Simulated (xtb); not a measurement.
Frequency calculation, with input and output: C2H11PSi2 (part 1 of 2)

The run: frequency calculation of C2H11PSi2. Method and program: GFN2-xTB (xtb 6.7.1).

The geometry was optimised with GFN2-xTB.

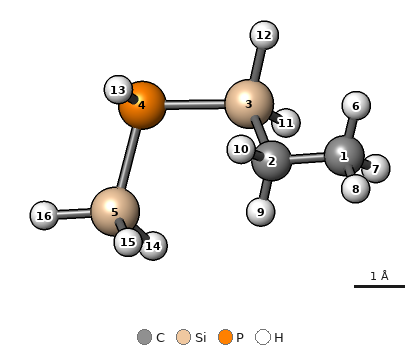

Fig. 1: The input geometry (ball-and-stick view, seen at a tilt; atoms are numbered from 1 in the order of the input).

Input (geom.xyz):
```
16

C      2.497633     0.660514    -0.135267
C      1.001406     0.573428     0.140809
Si     0.049287    -0.318972    -1.252751
P     -2.168956    -0.404381    -0.966154
Si    -2.413978    -0.863327     1.200379
H      2.686667     1.205736    -1.056544
H      2.925243    -0.333490    -0.238695
H      3.012714     1.171912     0.676274
H      0.842817     0.051222     1.087390
H      0.603943     1.582450     0.274576
H      0.500888    -1.711380    -1.356937
H      0.266492     0.371676    -2.529903
H     -2.350332     0.955166    -0.835306
H     -1.855381    -2.194908     1.430029
H     -1.748520     0.096299     2.087584
H     -3.849924    -0.841925     1.474526
```

File input.inp:
```
$hess
   step=0.002
$end
```

Machine: 1 thread of Intel Xeon @ 2.50GHz (Skylake/Cascade Lake), 189 GiB of memory available, shared host.

Command:
```bash
xtb geom.xyz --input input.inp --hess > out.txt
```

The program's output:
```
* xtb version 6.7.1
   ID    Z sym.   atoms
    1    6 C      1, 2
    2   14 Si     3, 5
    3   15 P      4
    4    1 H      6-16

           -------------------------------------------------
          |                Calculation Setup                |
           -------------------------------------------------

          program call               : xtb geom.xyz --input input.inp --hess
          coordinate file            : geom.xyz
          omp threads                :                     1

           -------------------------------------------------
          |                 G F N 2 - x T B                 |
           -------------------------------------------------

      * Hamiltonian:
        H0-scaling (s, p, d)           1.850000    2.230000    2.230000
        zeta-weighting                 0.500000
      * Dispersion:
        s8                             2.700000
        a1                             0.520000
        a2                             5.000000
        s9                             5.000000
      * Repulsion:
        kExp                           1.500000    1.000000
        rExp                           1.000000
      * Coulomb:
        alpha                          2.000000
        third order                    shell-resolved
        anisotropic                    true
        a3                             3.000000
        a5                             4.000000
        cn-shift                       1.200000
        cn-exp                         4.000000
        max-rad                        5.000000

          ...................................................
          :                      SETUP                      :
          :.................................................:
          :  # basis functions                  49          :
          :  # atomic orbitals                  46          :
          :  # shells                           24          :
          :  # electrons                        32          :
          :  max. iterations                   250          :
          :  Hamiltonian                  GFN2-xTB          :
          :  restarted?                      false          :
          :  GBSA solvation                  false          :
          :  PC potential                    false          :
          :  electronic temp.          300.0000000     K    :
          :  accuracy                    1.0000000          :
          :  -> integral cutoff          0.2500000E+02      :
          :  -> integral neglect         0.1000000E-07      :
          :  -> SCF convergence          0.1000000E-05 Eh   :
          :  -> wf. convergence          0.1000000E-03 e    :
          :  Broyden damping             0.4000000          :
          :  net charge                          0          :
          :  unpaired electrons                  0          :
          ...................................................

 iter      E             dE          RMSdq      gap      omega  full diag
   1    -15.8421673 -0.158422E+02  0.701E+00    4.54       0.0  T
   2    -16.0412883 -0.199121E+00  0.239E+00    4.19       1.0  T
   3    -16.0445039 -0.321555E-02  0.184E+00    4.30       1.0  T
   4    -16.0457345 -0.123063E-02  0.767E-01    4.30       1.0  T
   5    -16.0465692 -0.834655E-03  0.547E-01    4.30       1.0  T
   6    -16.0466616 -0.924791E-04  0.282E-01    4.32       1.0  T
   7    -16.0467443 -0.826077E-04  0.863E-02    4.30       1.0  T
   8    -16.0467461 -0.185605E-05  0.383E-02    4.30       1.0  T
   9    -16.0467463 -0.187619E-06  0.199E-02    4.30       1.3  T
  10    -16.0467464 -0.154275E-06  0.103E-02    4.30       2.4  T
  11    -16.0467466 -0.175179E-06  0.231E-03    4.30      10.8  T
  12    -16.0467466 -0.142907E-08  0.117E-03    4.30      21.4  T
  13    -16.0467466 -0.159916E-08  0.394E-04    4.30      63.4  T
  14    -16.0467466 -0.466507E-10  0.230E-04    4.30     108.5  T

   *** convergence criteria satisfied after 14 iterations ***

         #    Occupation            Energy/Eh            Energy/eV
      -------------------------------------------------------------
         1        2.0000           -0.7480533             -20.3556
       ...           ...                  ...                  ...
        10        2.0000           -0.4470961             -12.1661
        11        2.0000           -0.4405555             -11.9881
        12        2.0000           -0.4369456             -11.8899
        13        2.0000           -0.4326527             -11.7731
        14        2.0000           -0.4115061             -11.1977
        15        2.0000           -0.3924395             -10.6788
        16        2.0000           -0.3669891              -9.9863 (HOMO)
        17                         -0.2091110              -5.6902 (LUMO)
        18                         -0.2044254              -5.5627
        19                         -0.1915273              -5.2117
        20                         -0.1899470              -5.1687
        21                         -0.1734894              -4.7209
       ...                                ...                  ...
        46                          1.0869099              29.5763
      -------------------------------------------------------------
                  HL-Gap            0.1578781 Eh            4.2961 eV
             Fermi-level           -0.2880500 Eh           -7.8382 eV

 SCC (total)                   0 d,  0 h,  0 min,  0.020 sec
 SCC setup                      ...        0 min,  0.000 sec (  0.576%)
 Dispersion                     ...        0 min,  0.000 sec (  0.414%)
 classical contributions        ...        0 min,  0.000 sec (  0.161%)
 integral evaluation            ...        0 min,  0.003 sec ( 13.348%)
 iterations                     ...        0 min,  0.011 sec ( 56.741%)
 molecular gradient             ...        0 min,  0.005 sec ( 27.847%)
 printout                       ...        0 min,  0.000 sec (  0.816%)

         :::::::::::::::::::::::::::::::::::::::::::::::::::::
         ::                     SUMMARY                     ::
         :::::::::::::::::::::::::::::::::::::::::::::::::::::
         :: total energy             -15.865519326609 Eh    ::
         :: gradient norm              0.000019000535 Eh/a0 ::
         :: HOMO-LUMO gap              4.296080655254 eV    ::
         ::.................................................::
         :: SCC energy               -16.046712178822 Eh    ::
         :: -> isotropic ES            0.031516322033 Eh    ::
         :: -> anisotropic ES          0.001609703545 Eh    ::
         :: -> anisotropic XC          0.007315824197 Eh    ::
         :: -> dispersion             -0.011812715768 Eh    ::
         :: repulsion energy           0.181192852212 Eh    ::
         :: add. restraining           0.000000000000 Eh    ::
         :: total charge               0.000000000000 e     ::
         :::::::::::::::::::::::::::::::::::::::::::::::::::::

           -------------------------------------------------
          |                Numerical Hessian                |
           -------------------------------------------------
step length          :   0.00200
SCC accuracy         :   0.30000
Hessian scale factor :   1.00000
frozen atoms in %    :   0.00000    0
RMS gradient         :   0.00002
estimated CPU  time      0.02 min

writing file <hessian>.

 projected vibrational frequencies (cm⁻¹)
eigval :       -0.00    -0.00    -0.00     0.00     0.00     0.00
eigval :       23.47    52.12    76.58    99.09   138.01   221.39
eigval :      266.52   414.29   440.24   462.36   508.85   525.36
eigval :      560.92   654.18   685.12   697.44   736.51   753.02
eigval :      758.18   763.83   774.01   797.99   977.57  1018.26
eigval :     1075.22  1236.53  1281.27  1418.48  1475.54  1508.97
eigval :     1509.30  2207.46  2213.06  2220.21  2259.86  2267.60
eigval :     2347.37  2953.86  2967.12  3017.12  3037.32  3043.71
           -------------------------------------------------
          |                Property Printout                |
           -------------------------------------------------

    * Orbital Energies and Occupations

         #    Occupation            Energy/Eh            Energy/eV
      -------------------------------------------------------------
         1        2.0000           -0.7480526             -20.3555
       ...           ...                  ...                  ...
         4        2.0000           -0.5986030             -16.2888
         5        2.0000           -0.5610332             -15.2665
         6        2.0000           -0.5057524             -13.7622
         7        2.0000           -0.4882379             -13.2856
         8        2.0000           -0.4668767             -12.7044
         9        2.0000           -0.4543840             -12.3644
        10        2.0000           -0.4470961             -12.1661
        11        2.0000           -0.4405546             -11.9881
        12        2.0000           -0.4369455             -11.8899
        13        2.0000           -0.4326525             -11.7731
        14        2.0000           -0.4115063             -11.1977
        15        2.0000           -0.3924389             -10.6788
        16        2.0000           -0.3669888              -9.9863 (HOMO)
        17                         -0.2091099              -5.6902 (LUMO)
        18                         -0.2044247              -5.5627
        19                         -0.1915262              -5.2117
        20                         -0.1899455              -5.1687
        21                         -0.1734888              -4.7209
        22                         -0.1664956              -4.5306
        23                         -0.1532792              -4.1709
        24                         -0.1220642              -3.3215
        25                         -0.0951151              -2.5882
        26                         -0.0851872              -2.3181
        27                         -0.0606530              -1.6505
       ...                                ...                  ...
        46                          1.0869104              29.5763
      -------------------------------------------------------------
                  HL-Gap            0.1578789 Eh            4.2961 eV
             Fermi-level           -0.2880493 Eh           -7.8382 eV

     #   Z          covCN         q      C6AA      α(0)
     1   6 C        3.765    -0.102    22.498     6.761
     2   6 C        3.697    -0.145    23.473     6.930
     3  14 Si       3.653     0.475    98.109    18.989
     4  15 P        2.835    -0.462   182.798    24.301
     5  14 Si       3.686     0.461    98.211    18.984
     6   1 H        0.925     0.028     2.609     2.526
     7   1 H        0.925     0.028     2.620     2.531
     8   1 H        0.925     0.038     2.477     2.461
     9   1 H        0.924     0.029     2.606     2.525
    10   1 H        0.924     0.027     2.623     2.533
    11   1 H        0.917    -0.079     4.878     3.454
    12   1 H        0.917    -0.067     4.547     3.335
    13   1 H        0.977     0.013     2.839     2.633
    14   1 H        0.919    -0.088     5.176     3.558
    15   1 H        0.917    -0.080     4.914     3.467
    16   1 H        0.919    -0.075     4.771     3.416

 Mol. C6AA /au·bohr⁶  :       4004.341635
 Mol. C8AA /au·bohr⁸  :     151776.070540
 Mol. α(0) /au        :        108.404874

Wiberg/Mayer (AO) data.
largest (>0.10) Wiberg bond orders for each atom

 ---------------------------------------------------------------------------
     #   Z sym  total        # sym  WBO       # sym  WBO       # sym  WBO
```

The xtb run behind this (16 atoms in its input) took 1.7 s (wall time) on one thread of Intel Xeon at 2.5 GHz (Skylake/Cascade Lake). The machine was shared with other jobs.
